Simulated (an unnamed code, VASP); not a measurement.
# Al2H3N2F (H-AlN-F chair under H-AlN-H chair, AC): VASP beside the unnamed code

Wanted: the spread between two codes on one cell, functional and k mesh. The cell is taken from a series of runs on this material, whose earlier steps may have relaxed or scaled it; both programs get it as it stands.

Calculated with the unnamed code; plane waves, with VASP 6.6.1 beside it; single point at PBE with D3(BJ).

**1. The structure**

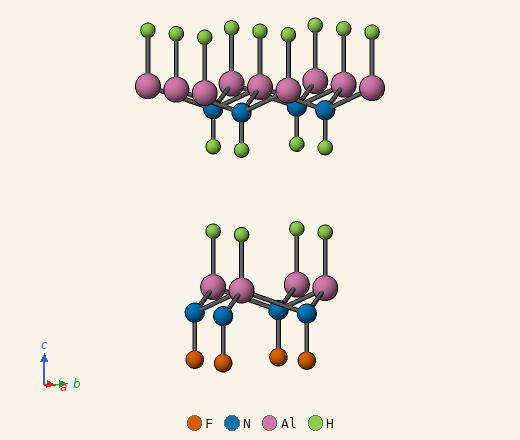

Start, viewed from the side, with the c axis up; fluorine orange, nitrogen blue, aluminium pink, hydrogen green. 2×2×1 cells are drawn. Some periodic images of atoms are drawn too.

The cell holds 8 atoms: 1 F, 2 N, 2 Al and 3 H. Cell: a = 3.168 Å, b = 3.168 Å, c = 48.820 Å, α = 90.0°, β = 90.0°, γ = 120.0°. Vacuum lies along c.

**2. The unnamed code: relaxation, PBE with D3(BJ)**

The unnamed code runs on its default PAW (the set named soft_2) files.

This run makes the geometry at which the two programs are then compared.

input.yaml

```yaml
crystal:
  lattice:
    - [3.168, 0.0, 0.0]
    - [-1.584, 2.7435684792, 0.0]
    - [0.0, 0.0, 48.8200000018]
  atoms:
    - { symbol: F, position: [0.6666666667, 0.3333333333, 0.4086439983] }
    - { symbol: "N", position: [0.6666666667, 0.3333333333, 0.4348627612] }
    - { symbol: Al, position: [0.3333333333, 0.6666666667, 0.4479721426] }
    - { symbol: H, position: [0.3333333333, 0.6666666667, 0.4791069234] }
    - { symbol: H, position: [0.3333333333, 0.6666666667, 0.5262187628] }
    - { symbol: "N", position: [0.3333333333, 0.6666666667, 0.5471118394] }
    - { symbol: Al, position: [0.0, 0.0, 0.5602212208] }
    - { symbol: H, position: [0.0, 0.0, 0.5913560017] }
  periodic: [true, true, false]
kpoints:
  mp_grid: { grid: [12, 12, 1] }
hamiltonian:
  xc: pbe
  dispersion: d3bj
scf:
  occupations: { method: fermi_dirac, width: 0.05 }
  convergence: { dr2_threshold: 1.0e-09 }
relax:
  f_tol: 0.004
  max_steps: 90
  cell: {}
output:
  write_potential: true
  write_density: true
  volumetric_format: npy
```

Launch:

```sh
$ dft run input.yaml --threads 2 --pin off --max-ram 3072MiB --backend cpu --events-out ev --progress --plain --runs-dir out
```

Numbers of over 12 decimals in the logs are rounded to 6 here.

What it wrote:

```text
Warning: relax.cell: scf.convergence.dr2_threshold = 1e-9 eV is looser than the 2.23484662099e-10 eV advised for a relaxation that steers and ends on the stress (1e-10 eV for each atom of the cell: 8, times the square of relax.cell.stress_2d_tol = 0.05 N/m over 18.9 Å (the atoms' height at the walk's start and 5 Å past either face), 2.643e-2 GPa, over a crystal's default 0.05). What an SCF threshold leaves in a stress goes as its square root, and in the free energy as the threshold itself, and one threshold admits the most on a small cell: [figures from the program's tests cut] Set scf.convergence.dr2_threshold to 2.23484662099e-10 eV or tighter. [rest of the remark cut]
Engine: dft, x86_64-unknown-linux-gnu
Pseudopotentials: kind: paw
Pseudopotential: F, paw, valence charge 7, recommended cutoff 420 eV (normal), F.paw
Pseudopotential: N, paw, valence charge 5, recommended cutoff 420 eV (normal), N.paw
Pseudopotential: Al, paw, valence charge 3, recommended cutoff 420 eV (normal), Al.paw
Pseudopotential: H, paw, valence charge 1, recommended cutoff 420 eV (normal), H.paw
Functional definition: PBE
  parameter kappa = 0.804
  parameter beta = 0.066725
  exchange = pbe_x(kappa = kappa, mu = beta*pi^2/3)
  correlation = pbe_c(beta = beta)
Crystal: 8 atoms, lattice volume = 424.325 Å³
Basis set: ecut = 420 eV, 8239 PW (Γ), exchange–correlation on 48×48×720 points (8 copies of the dense FFT grid, shifted against one another)
Bands: 21, of which v1, the nominal top of the filled ones, is band 13 counted from 1 (12 counted from 0)
Symmetry: 6 space group operations
Space group: P3m1 (ITA 156), of the structure as read, at distance tolerance 7.5e-5 Å
k-points: 19 of 144 (time reversal used)
Non-local potential: F, projectors of the file, l = 0: 2, l = 1: 2, l = 2: 1
Non-local potential: N, projectors of the file, l = 0: 2, l = 1: 2, l = 2: 1
Non-local potential: Al, projectors of the file, l = 0: 2, l = 1: 2, l = 2: 1
Non-local potential: H, projectors of the file, l = 0: 2, l = 1: 1
PAW form: soft (Blöchl's): semilocal exchange-correlation on the pseudo side does not see the compensation charge
PAW one-centre angular grid: F, 110 points (default); XC on 64 Gauss nodes
PAW one-centre angular grid: N, 110 points (default); XC on 64 Gauss nodes
PAW one-centre angular grid: Al, 110 points (default); XC on 64 Gauss nodes
PAW one-centre angular grid: H, 110 points (default); XC on 64 Gauss nodes
Initial density: superposition of atomic densities (neutral atoms: chi_scale 0, normalization atom), corrected by the library's trained network
Initial wavefunctions: pseudopotential atomic-orbital guess
Functional: x = pbe(κ = 0.804, μ = 0.219515), c = pbe(β = 0.066725)
SCF iter   1: F=—  HF=-2699.929745 eV  |F-HF|=—  |Δ(HF+E_count)|=         —  Δρ=4.69e-3  dr2=3.71e-1  ethr=1.77e-3  ⟨swp⟩=13.3  Hψ=3616  notcnv=0  defer=14
preconditioner: auto → Resta (q_TF=auto, 1.713 Å⁻¹)  ε∞=1.5  [insulator: Δε(μ)=1.992 eV  Ē_g=12.483 eV  σ=0.050 eV  W_gap=1.00  n_scr=26 (ndim 8)  ℏωp=8.8 eV  f_vac=0.760  D(μ)=0.00/eV (n_scr^D=0)  ε∞_Penn≈1.5  vacuum switching on, ρ_ref=1.1e-2 e/Å³]
SCF iter   2: F=—  HF=-2699.809611 eV  |F-HF|=—  |Δ(HF+E_count)|=   1.20e-1  Δρ=4.04e-3  dr2=5.72e-2  ethr=1.43e-3  ⟨swp⟩=4.6  Hψ=1022  notcnv=0  defer=36
preconditioner: auto → LDOS  [insulator: Δε(μ)=0.265 eV  Ē_g=12.289 eV  σ=0.050 eV  W_gap=0.72  n_scr=26 (ndim 8)  ℏωp=8.8 eV  f_vac=0.761  D(μ)=0.29/eV (n_scr^D=4)  ε∞_Penn≈1.5  β→1.0]
SCF iter   3: F=—  HF=-2699.799904 eV  |F-HF|=—  |Δ(HF+E_count)|=   9.71e-3  Δρ=1.61e-3  dr2=3.13e-2  ethr=2.20e-4  ⟨swp⟩=4.3  Hψ=1182  notcnv=0  defer=35
SCF iter   4: F=—  HF=-2699.796671 eV  |F-HF|=—  |Δ(HF+E_count)|=   3.23e-3  Δρ=1.06e-3  dr2=7.44e-3  ethr=1.20e-4  ⟨swp⟩=3.8  Hψ=680  notcnv=0  defer=35
SCF iter   5: F=—  HF=-2699.795540 eV  |F-HF|=—  |Δ(HF+E_count)|=   1.13e-3  Δρ=3.65e-4  dr2=6.71e-3  ethr=2.86e-5  ⟨swp⟩=2.8  Hψ=897  notcnv=0  defer=38
SCF iter   6: F=—  HF=-2699.795283 eV  |F-HF|=—  |Δ(HF+E_count)|=   2.57e-4  Δρ=2.72e-4  dr2=8.68e-4  ethr=2.58e-5  ⟨swp⟩=2.1  Hψ=425  notcnv=0  defer=38
SCF iter   7: F=—  HF=-2699.795335 eV  |F-HF|=—  |Δ(HF+E_count)|=   5.19e-5  Δρ=1.23e-4  dr2=7.61e-4  ethr=3.34e-6  ⟨swp⟩=2.3  Hψ=584  notcnv=0  defer=38
SCF iter   8: F=—  HF=-2699.795309 eV  |F-HF|=—  |Δ(HF+E_count)|=   2.56e-5  Δρ=2.80e-5  dr2=5.24e-5  ethr=2.93e-6  ⟨swp⟩=1.7  Hψ=394  notcnv=0  defer=38
[...]
SCF iter   2: F=—  HF=-2700.560964 eV  |F-HF|=—  |Δ(HF+E_count)|=   2.14e-5  Δρ=2.50e-4  dr2=2.95e-4  ethr=1.85e-6  ⟨swp⟩=2.8  Hψ=801  notcnv=0
SCF iter   3: F=—  HF=-2700.560930 eV  |F-HF|=—  |Δ(HF+E_count)|=   3.42e-5  Δρ=8.67e-5  dr2=3.51e-5  ethr=1.13e-6  ⟨swp⟩=3.5  Hψ=946  notcnv=0
[...]
SCF iter   5: F=—  HF=-2700.560919 eV  |F-HF|=—  |Δ(HF+E_count)|=   4.84e-5  Δρ=9.83e-6  dr2=3.11e-7  ethr=6.00e-9  ⟨swp⟩=3.2  Hψ=841  notcnv=0
SCF iter   6: F=—  HF=-2700.560919 eV  |F-HF|=—  |Δ(HF+E_count)|=   3.59e-7  Δρ=3.83e-6  dr2=3.35e-8  ethr=1.19e-9  ⟨swp⟩=2.6  Hψ=659  notcnv=0
SCF iter   7: F=—  HF=-2700.560920 eV  |F-HF|=—  |Δ(HF+E_count)|=   4.29e-7  Δρ=1.34e-6  dr2=6.61e-9  ethr=1.29e-10  ⟨swp⟩=3.3  Hψ=704  notcnv=0
SCF iter   8: F=-2700.560920 eV  HF=-2700.560920 eV  |F-HF|=2.92e-8  |Δ(HF+E_count)|=   5.72e-8  Δρ=3.39e-7  dr2=4.63e-10  ethr=3.85e-12  ⟨swp⟩=9.5  Hψ=2971  notcnv=0
SCF 8 converged in 8 iterations: F = -2700.560920 eV  dr2 = 4.63e-10
relax step   8: F+E_penalty+E_count = -2700.56091995 eV  Δ(F+E_penalty+E_count) = -9.655e-5 eV  max|allowed force component| = 3.185e-3 eV/Å  Δτ_max = 0.0036 Å  P = +0.007 N/m  Ω = 420.911 Å³  energy of the carried Pulay correction = +2.314e-3 eV  fix = [c, alpha, beta]  reactions: c +0.000 N/m  (8 SCF iters, accepted)
Initial wavefunctions: pseudopotential atomic-orbital guess (no wavefunctions were taken with the density)
iter 1 solved again at ethr=5.82e-7 eV; its pass at ethr=3.10e-3 eV (dr2=1.51e-4 eV) is discarded
SCF iter   1: F=—  HF=-2700.558843 eV  |F-HF|=—  |Δ(HF+E_count)|=         —  Δρ=2.78e-5  dr2=4.68e-7  ethr=5.82e-7  ⟨swp⟩=5.3  Hψ=5479  notcnv=0
preconditioner: auto → LDOS  [metal: Δε(μ)=0.123 eV  Ē_g=12.153 eV  σ=0.050 eV  W_gap=0.49  n_scr=26 (ndim 8)  ℏωp=8.9 eV  f_vac=0.762  D(μ)=0.58/eV (n_scr^D=6)  β→1.0]
SCF iter   2: F=—  HF=-2700.558833 eV  |F-HF|=—  |Δ(HF+E_count)|=   1.03e-5  Δρ=1.15e-5  dr2=3.37e-7  ethr=1.80e-9  ⟨swp⟩=3.4  Hψ=947  notcnv=0
SCF iter   3: F=—  HF=-2700.558833 eV  |F-HF|=—  |Δ(HF+E_count)|=   7.16e-8  Δρ=3.95e-6  dr2=6.42e-8  ethr=1.30e-9  ⟨swp⟩=2.0  Hψ=679  notcnv=0
SCF iter   4: F=—  HF=-2700.558833 eV  |F-HF|=—  |Δ(HF+E_count)|=   1.21e-7  Δρ=8.33e-7  dr2=1.65e-9  ethr=2.47e-10  ⟨swp⟩=3.3  Hψ=725  notcnv=0
SCF iter   5: F=-2700.558833 eV  HF=-2700.558833 eV  |F-HF|=6.52e-9  |Δ(HF+E_count)|=   3.25e-8  Δρ=2.57e-7  dr2=4.23e-10  ethr=3.85e-12  ⟨swp⟩=18.5  Hψ=3541  notcnv=0
SCF 9 converged in 5 iterations: F = -2700.558833 eV  dr2 = 4.23e-10
relax step   9: F+E_penalty+E_count = -2700.55883330 eV  Δ(F+E_penalty+E_count) = +2.087e-3 eV  max|allowed force component| = 3.442e-3 eV/Å  Δτ_max = 0.0000 Å  P = -0.045 N/m  Ω = 420.911 Å³  fix = [c, alpha, beta]  reactions: c -0.000 N/m  stress off target by 4.53e-2 N/m on what of the cell is left free  SCF on the basis re-selected at this cell (its energy is not comparable with the rows above)  (5 SCF iters)
basis re-selected at this cell: Δ(F+E_penalty+E_count) = +2.087e-3 eV, ΔP = -0.053 N/m vs the last step (what re-selecting the basis moved, of the pressure what is left beyond the Pulay correction that the steps carried, after the strain that the cell walked since its last selection, with what the two solves' SCF thresholds leave and, on support functions, any second-order correction that the steps lacked; it is no m [...]
WARN: The output density's exchange-correlation potential varies sharply where the density is thin. Do not read a vacuum level from v_tot or v_xc, or from such a field of the output density. On a cell that repeats whose density bears no net charge and no dipole along the vacuum's axis use v_es (v_loc + v_h of the components); under efield.dipole_correction with no amplitude use v_es + v_field, which holds any externa [...]
SCF converged after 5 iterations
Free energy (F): -2700.558833 eV
Harris-Foulkes:  -2700.558833 eV  (|F-HF|=6.52e-9)
Internal energy: -2700.553380 eV  (E = F + TS)
E sigma→0 (E₀):  -2700.556107 eV
Entropy (-TS):   -0.005454 eV (-0.682 meV/atom)
Fermi energy:    -6.323798 eV
--- Per-component energies (eV) ---
  E_band       = -386.794347
  E_kinetic    = 555.882295
  E_local      = -63443.883923  (includes V_loc(G=0)·N_el)
  E_nonlocal   = 190.113851
  E_hartree    = 31385.307030
  E_xc         = -305.594954
  E_vxc        = -346.387602  (∫ρ·V_xc dr)
  E_paw        = -1391.228535  (= ΣΔE_a)
  E_vpaw       = -113.130769  (= ΣTr[D̂ρ^β])
  E_aug_tail   = -0.001419  (compensation charges beyond the density's cutoff)
  E_ewald      = 30309.561758
  E_disp       = -0.709483  (pairwise vdW)
  E_smearing   = -0.005454  (= −TS)
  E_closure    = -0.000000  (closes the sum)
  Σ components = -2700.558833   (vs F -2700.558833, Δ=0.00e0)
--- Forces (eV/Å), atoms counted from 1 ---
  atom   1  F      0.00000000    -0.00000000     0.00247591
  atom   2  N     -0.00000000    -0.00000000    -0.00040978
  atom   3  Al     0.00000000    -0.00000000    -0.00344317
  atom   4  H     -0.00000000    -0.00000000     0.00159337
  atom   5  H     -0.00000000    -0.00000000    -0.00123208
  atom   6  N     -0.00000000    -0.00000000     0.00304227
  atom   7  Al     0.00000000    -0.00000000    -0.00225452
  atom   8  H      0.00000000     0.00000000     0.00022189
  max |Σ_I F_I| component: 6.10e-6 eV/Å
--- 2D stress c σ (N/m, compression-positive) ---
       -0.045332      -0.000000      -0.000000
       -0.000000      -0.045332       0.000000
       -0.000000       0.000000      -0.000000
  P = ½ c Tr σ = -0.0453 N/m
--- Band table (eV; the first three rows and the last of 19) ---
  k-point 0: bands = [... 9 lower, -10.1149, -8.0217, -7.2963, -7.2963, -6.3439, -4.3702, -2.0225, -1.9267, ... 4 higher]
  k-point 1: bands = [... 9 lower, -10.1531, -8.0802, -7.5280, -7.3593, -6.2206, -4.1351, -1.8627, -1.7495, ... 4 higher]
  k-point 2: bands = [... 9 lower, -10.2527, -8.6795, -7.5729, -7.5238, -5.9816, -3.5636, -1.4928, -1.4457, ... 4 higher]
  k-point 18: bands = [... 9 lower, -10.6718, -10.1638, -9.7450, -6.3885, -5.7154, -3.7045, -0.7713, -0.2570, ... 4 higher]
  the weakly bound empty levels are not read free of the cell's end (no_gap_told)
--- Relaxed structure (8 steps of the walk, 7 accepted, 1 SCFs on fresh bases) ---
  F+E_penalty+E_count = -2700.55883330 eV   max|allowed force component| = 3.442e-3 eV/Å   (the final SCF, on the basis selected at the relaxed cell)
  cell:  # Å, volume = 420.9110 Å³
    - [3.155229, 0.0, 0]
    - [-1.577615, 2.732509, 0]
    - [0, 0, 48.8200000018]
  atoms:
    - { symbol: F, position: [0.666667, 0.333333, 0.408174] }
    - { symbol: N, position: [0.666667, 0.333333, 0.438628] }
    - { symbol: Al, position: [0.333333, 0.666667, 0.450686] }
    - { symbol: H, position: [0.333333, 0.666667, 0.483191] }
    - { symbol: H, position: [0.333333, 0.666667, 0.522957] }
    - { symbol: N, position: [0.333333, 0.666667, 0.544033] }
    - { symbol: Al, position: [-9.826748793877404e-17, 1.570469117132886e-17, 0.557727] }
    - { symbol: H, position: [-9.541957463641187e-17, 1.6518380686289457e-17, 0.590097] }
```

The job ended after 72 s (2 threads of AMD EPYC 7B13 (Zen 3), shared host; peak memory 0.69 GiB).

In the SCF lines HF is the Harris–Foulkes energy and dr2 the Hartree energy of the density residual, in eV; the loop may stop once dr2 is under the threshold and the program's other checks hold. Hψ counts applications of the Hamiltonian.

(Continued in part 2 of 2.)

[Lines on the potential files, build, host, timing and source positions are cut from VASP's logs without a mark.]

[Logs are printed without paths, hosts, clocks, repeated set-up lines and the standing remarks that a program may print on its own settings, such as how far it seeks lower states.]

[Hosts, paths, dates, database ids (printed as entryN), source tags and the programs' standing remarks are cut or masked in the printed files.]
